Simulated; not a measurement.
**F2H3NSi: molecular dynamics**

Aim: follow the molecule's vibrations and see whether its bonds hold. The start is relaxed first. Runs: 150 steps of 0.5 fs under a Langevin thermostat, set from 200 K to 600 K by a schedule; 40 steps of 4 fs under a Langevin thermostat at 700 K. SMILES of the start: N[SiH](F)F.

Method: RKS B3LYP-D4/STO-3G.

### 1 The system as given

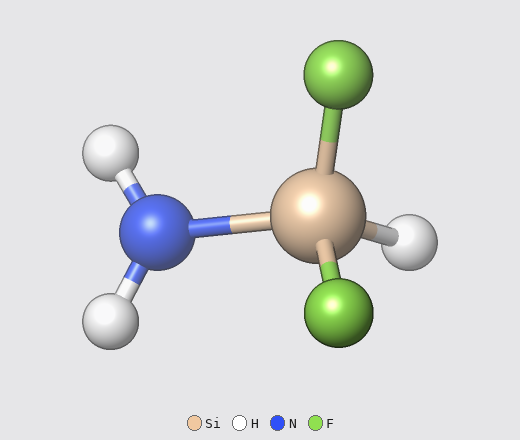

The starting structure, seen from a chosen angle (silicon light orange, hydrogen white, nitrogen blue, fluorine green).

Structure file:

```xyz
7

Si    0.0000    0.0000    0.0000
H     0.0000    0.0000    1.4600
N     1.7163    0.0000   -0.6061
H     2.2145   -0.9180   -0.7868
H     2.2175    0.9180   -0.7783
F    -0.7489    1.2974   -0.5295
F    -0.7489   -1.2974   -0.5295
```

### 2 Preparing the start

input.yaml reads:

```yaml
crystal:
  periodic: [false, false, false]
  atoms:
    - { symbol: Si, position_ang: [0.0, 0.0, 0.0] }
    - { symbol: H, position_ang: [0.0, 0.0, 1.46] }
    - { symbol: "N", position_ang: [1.7163, 0.0, -0.6061] }
    - { symbol: H, position_ang: [2.2145, -0.918, -0.7868] }
    - { symbol: H, position_ang: [2.2175, 0.918, -0.7783] }
    - { symbol: F, position_ang: [-0.7489, 1.2974, -0.5295] }
    - { symbol: F, position_ang: [-0.7489, -1.2974, -0.5295] }
basis:
  gaussian: { orbitals: STO-3G }
hamiltonian:
  xc: b3lyp
  dispersion: d4
relax:
  f_tol: 0.02
  max_steps: 40
```

The run is started by

```console
$ dft run input.yaml --threads 1 --pin off --max-ram 2048MiB --backend cpu --events-out ev --progress --plain --runs-dir out
```

Standard output, cut to the lines that bear on the results:

```text
Warning: RAYON_NUM_THREADS=1 ignored (pool sized by the plan → 1); use --threads N
[...]
Functional definition: B3LYP
[...]
382 factors; integrals over basis functions are off by at most 8.8e-6 eV
[...]
mean field -14660.24862291 eV, -538.7541998184 hartree, gradient 9.6e-6 eV, S^2 0.000000; 0 other end points of the search recorded, 0 dependent functions left out
[...]
reference -14660.24877238 eV, -538.7542053113 hartree; 21, 21 occupied and 6, 6 virtual orbitals, 382 factors
relax step   1: F+E_penalty+E_count = -14660.42523170 eV  Δ(F+E_penalty+E_count) = +0.000e0 eV  max|allowed force component| = 4.050e0 eV/Å  Δτ_max = 0.0000 Å  (20 SCF iters, accepted)
[...]
relax step   4: F+E_penalty+E_count = -14660.74571319 eV  Δ(F+E_penalty+E_count) = -2.572e-3 eV  max|allowed force component| = 4.344e-2 eV/Å  Δτ_max = 0.0137 Å  (24 SCF iters, accepted)
[...]
relax step   7: F+E_penalty+E_count = -14660.74585844 eV  Δ(F+E_penalty+E_count) = -9.338e-5 eV  max|allowed force component| = 6.819e-2 eV/Å  Δτ_max = 0.0126 Å  (24 SCF iters, accepted)
[...]
relax step  10: F+E_penalty+E_count = -14660.75761613 eV  Δ(F+E_penalty+E_count) = -1.143e-2 eV  max|allowed force component| = 3.714e-1 eV/Å  Δτ_max = 0.1000 Å  (24 SCF iters, accepted)
[...]
relax step  13: F+E_penalty+E_count = -14660.78965703 eV  Δ(F+E_penalty+E_count) = -2.427e-2 eV  max|allowed force component| = 2.169e-1 eV/Å  Δτ_max = 0.0977 Å  (23 SCF iters, accepted)
[...]
relax step  14: F+E_penalty+E_count = -14660.76817619 eV  Δ(F+E_penalty+E_count) = +2.148e-2 eV  max|allowed force component| = 1.234e0 eV/Å  Δτ_max = 0.0986 Å  (23 SCF iters, rejected (line search))
[...]
relax step  15: F+E_penalty+E_count = -14660.79631066 eV  Δ(F+E_penalty+E_count) = -6.654e-3 eV  max|allowed force component| = 1.518e-1 eV/Å  Δτ_max = 0.0493 Å  (25 SCF iters, accepted)
[...]
382 factors; integrals over basis functions are off by at most 1.8e-5 eV
mean field -14660.62247297 eV, -538.7679385548 hartree, gradient 1.0e-5 eV, S^2 0.000000; 0 other end points of the search recorded, 0 dependent functions left out
[...]
reference -14660.62261664 eV, -538.7679438346 hartree; 21, 21 occupied and 6, 6 virtual orbitals, 382 factors
```

### 3 The output, continued: start relaxed

The log, continued, cut to the lines that bear on the results:

```text
relax step  16: F+E_penalty+E_count = -14660.79998958 eV  Δ(F+E_penalty+E_count) = -3.679e-3 eV  max|allowed force component| = 1.213e-1 eV/Å  Δτ_max = 0.0500 Å  (23 SCF iters, accepted)
[...]
relax step  19: F+E_penalty+E_count = -14660.81925416 eV  Δ(F+E_penalty+E_count) = -4.452e-3 eV  max|allowed force component| = 7.564e-1 eV/Å  Δτ_max = 0.1661 Å  (23 SCF iters, accepted)
[...]
relax step  22: F+E_penalty+E_count = -14660.87790554 eV  Δ(F+E_penalty+E_count) = -1.437e-2 eV  max|allowed force component| = 1.603e-1 eV/Å  Δτ_max = 0.1000 Å  (23 SCF iters, accepted)
[...]
relax step  25: F+E_penalty+E_count = -14660.88768324 eV  Δ(F+E_penalty+E_count) = +2.094e-3 eV  max|allowed force component| = 2.148e-1 eV/Å  Δτ_max = 0.0262 Å  (24 SCF iters, rejected (line search))
[...]
reference -14660.71336431 eV, -538.7712787500 hartree; 21, 21 occupied and 6, 6 virtual orbitals, 383 factors
Total energy: -14660.89102711 eV, -538.7778077374 hartree
Atom 0 at     0.059675    -0.031308     0.010798 Å, force     0.007872     0.006194     0.001253 eV/Å
Atom 1 at     0.059715     0.357339     1.409977 Å, force     0.002032    -0.000206    -0.001355 eV/Å
Atom 2 at     1.719959    -0.185849    -0.483528 Å, force    -0.007363     0.003512    -0.012924 eV/Å
Atom 3 at     1.909145    -0.237546    -1.506900 Å, force    -0.005635    -0.000092     0.015392 eV/Å
Atom 4 at     2.380463     0.510789    -0.080215 Å, force     0.003366    -0.003616     0.002193 eV/Å
Atom 5 at    -0.783712     1.044443    -0.888864 Å, force    -0.001425    -0.001121    -0.002160 eV/Å
Atom 6 at    -0.694745    -1.457868    -0.231468 Å, force     0.001152    -0.004671    -0.002399 eV/Å
Dipole moment:     0.147174     0.244039    -0.017012 e Å
```

It took 21 s on 1 thread of Intel Xeon 6975P-C (Granite Rapids), shared host; peak memory 0.13 GiB.

Step by step:

```csv
step,energy from step 1 (eV),largest force component (eV/Å)
1,0.0000,4.0502
2,-0.2600,2.0492
3,-0.3179,0.3098
4,-0.3205,0.0434
5,-0.3205,0.0063
6,-0.3205,0.0094
7,-0.3206,0.0682
8x,-0.3158,0.7649
9,-0.3210,0.1393
10,-0.3324,0.3714
11,-0.3402,0.3659
12x,-0.3029,1.9023
13,-0.3644,0.2169
14x,-0.3429,1.2338
15,-0.3711,0.1518
16,-0.3748,0.1213
17,-0.3802,0.1379
18,-0.3896,0.3145
19,-0.3940,0.7564
20,-0.4383,0.3599
21x,-0.4257,0.7585
22,-0.4527,0.1603
23,-0.4604,0.1754
24,-0.4645,0.1037
25x,-0.4625,0.2148
26,-0.4647,0.1346
27x,-0.4639,0.2820
28,-0.4657,0.0154
```

Step 1 is the start. 6 steps were tried and not accepted (marked x).

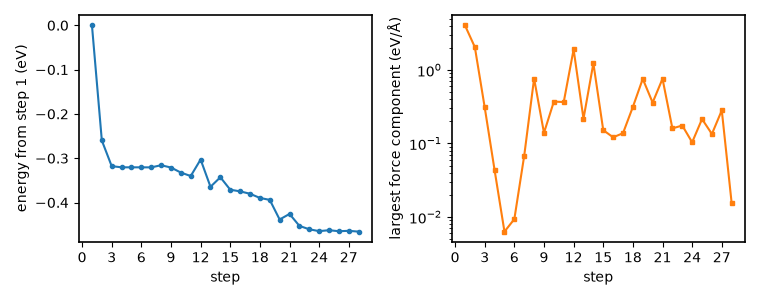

How energy and force went from step to step.

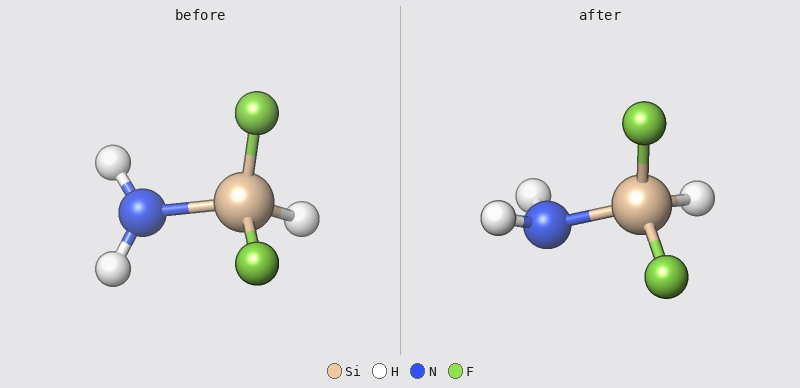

The structure before (left) and after (right), drawn at the same scale.

After: Bond lengths: Si1–H2 1.452 Å, Si1–N3 1.739 Å, N3–H4 1.042 Å, N3–H5 1.041 Å, Si1–F6 1.636 Å, Si1–F7 1.632 Å. Angles: H2–Si1–N3 107.3°, H2–Si1–F6 110.7°, H2–Si1–F7 112.1°, N3–Si1–F6 113.2°, N3–Si1–F7 108.8°, F6–Si1–F7 104.8°, Si1–N3–H4 117.2°, Si1–N3–H5 115.8°, H4–N3–H5 107.4°.

### 4 Run 1

150 steps of 0.5 fs under a Langevin thermostat, set from 200 K to 600 K by a schedule, from the relaxed start.

input.yaml reads:

```yaml
crystal:
  periodic: [false, false, false]
  atoms:
    - { symbol: Si, position_ang: [0.059675, -0.031308, 0.010798] }
    - { symbol: H, position_ang: [0.059715, 0.357339, 1.409977] }
    - { symbol: "N", position_ang: [1.719959, -0.185849, -0.483528] }
    - { symbol: H, position_ang: [1.909145, -0.237546, -1.5069] }
    - { symbol: H, position_ang: [2.380463, 0.510789, -0.080215] }
    - { symbol: F, position_ang: [-0.783712, 1.044443, -0.888864] }
    - { symbol: F, position_ang: [-0.694745, -1.457868, -0.231468] }
basis:
  gaussian: { orbitals: STO-3G }
hamiltonian:
  xc: b3lyp
  dispersion: d4
md:
  timestep: 0.5
  n_steps: 150
  ensemble: nvt_langevin
  temperature: 200.0
  initial_velocities: maxwell_boltzmann
  seed: 33913
  friction: 0.01
  temperature_schedule:
    - { n_steps: 37, end_temperature: 200.0 }
    - { n_steps: 113, end_temperature: 600.0 }
```

The run is started by

```console
$ dft run input.yaml --threads 1 --pin off --max-ram 2048MiB --backend cpu --events-out ev --progress --plain --runs-dir out
```

Standard output, cut to the lines that bear on the results:

```text
Warning: RAYON_NUM_THREADS=1 ignored (pool sized by the plan → 1); use --threads N
[...]
[... 1 set-up line as earlier in the session ...]
[...]
380 factors; integrals over basis functions are off by at most 1.1e-5 eV
[...]
mean field -14660.71321675 eV, -538.7712733272 hartree, gradient 2.2e-5 eV, S^2 0.000000; 0 other end points of the search recorded, 0 dependent functions left out
[...]
reference -14660.71335825 eV, -538.7712785274 hartree; 21, 21 occupied and 6, 6 virtual orbitals, 380 factors
md step     0: t =     0.00 fs  T =   171.4 K (target 200.0 K)  F+E_penalty+E_count = -14660.89087954 eV  E_kin = 0.155112 eV  (21 SCF iters)
[...]
md step    20: t =    10.00 fs  T =    87.6 K (target 200.0 K)  F+E_penalty+E_count = -14660.83414507 eV  E_kin = 0.079255 eV  (25 SCF iters)
[...]
md step    40: t =    20.00 fs  T =    78.7 K (target 208.8 K)  F+E_penalty+E_count = -14660.83539937 eV  E_kin = 0.071168 eV  (21 SCF iters)
[...]
md step    60: t =    30.00 fs  T =   147.5 K (target 279.6 K)  F+E_penalty+E_count = -14660.81592323 eV  E_kin = 0.133491 eV  (20 SCF iters)
[...]
md step    78: t =    39.00 fs  T =   195.0 K (target 343.4 K)  F+E_penalty+E_count = -14660.80257011 eV  E_kin = 0.176400 eV  (26 SCF iters, 3 dispersion substeps)
md step    79: t =    39.50 fs  T =   215.4 K (target 346.9 K)  F+E_penalty+E_count = -14660.79971556 eV  E_kin = 0.194915 eV  (26 SCF iters, 3 dispersion substeps)
```

### 5 The log goes on: dynamics from the start

The log, continued, cut to the lines that bear on the results:

```text
md step    80: t =    40.00 fs  T =   225.8 K (target 350.4 K)  F+E_penalty+E_count = -14660.79771681 eV  E_kin = 0.204281 eV  (25 SCF iters, 3 dispersion substeps)
[...]
md step    97: t =    48.50 fs  T =   236.6 K (target 410.6 K)  F+E_penalty+E_count = -14660.79655124 eV  E_kin = 0.214075 eV  (25 SCF iters, 3 dispersion substeps)
[...]
md step   114: t =    57.00 fs  T =   393.5 K (target 470.8 K)  F+E_penalty+E_count = -14660.73981776 eV  E_kin = 0.356055 eV  (24 SCF iters, 3 dispersion substeps)
[...]
md step   131: t =    65.50 fs  T =   308.9 K (target 531.0 K)  F+E_penalty+E_count = -14660.76632452 eV  E_kin = 0.279474 eV  (25 SCF iters, 3 dispersion substeps)
[...]
md step   148: t =    74.00 fs  T =   277.2 K (target 591.2 K)  F+E_penalty+E_count = -14660.74555630 eV  E_kin = 0.250853 eV  (21 SCF iters, 3 dispersion substeps)
[...]
md step   150: t =    75.00 fs  T =   317.4 K (target 598.2 K)  F+E_penalty+E_count = -14660.76767559 eV  E_kin = 0.287169 eV  (22 SCF iters, 3 dispersion substeps)
Total energy: -14660.76782279 eV, -538.7732800623 hartree
Atom 0 at     0.079448    -0.000756    -0.012704 Å, force     0.262172     0.519905     1.159925 eV/Å
Atom 1 at     0.000795     0.082645     1.499408 Å, force     0.016723     0.175743    -1.355106 eV/Å
Atom 2 at     1.744880     0.360839    -0.445591 Å, force    -1.383460    -0.017376     0.538503 eV/Å
Atom 3 at     2.043606     0.118225    -1.402488 Å, force     0.529165    -0.100484    -0.103861 eV/Å
Atom 4 at     2.489001     0.222978     0.270829 Å, force    -0.087963    -0.146036    -0.452349 eV/Å
Atom 5 at    -0.918980     1.063532    -0.807651 Å, force     0.553595    -0.700066     0.456296 eV/Å
Atom 6 at    -0.437367    -1.506855    -0.413945 Å, force     0.109768     0.268314    -0.243408 eV/Å
Dipole moment:     0.218796    -0.131952     0.051697 e Å
```

It took 89 s on 1 thread of Intel Xeon 6975P-C (Granite Rapids), shared host; peak memory 0.1 GiB.

(Part 1 of 2 ends here.)
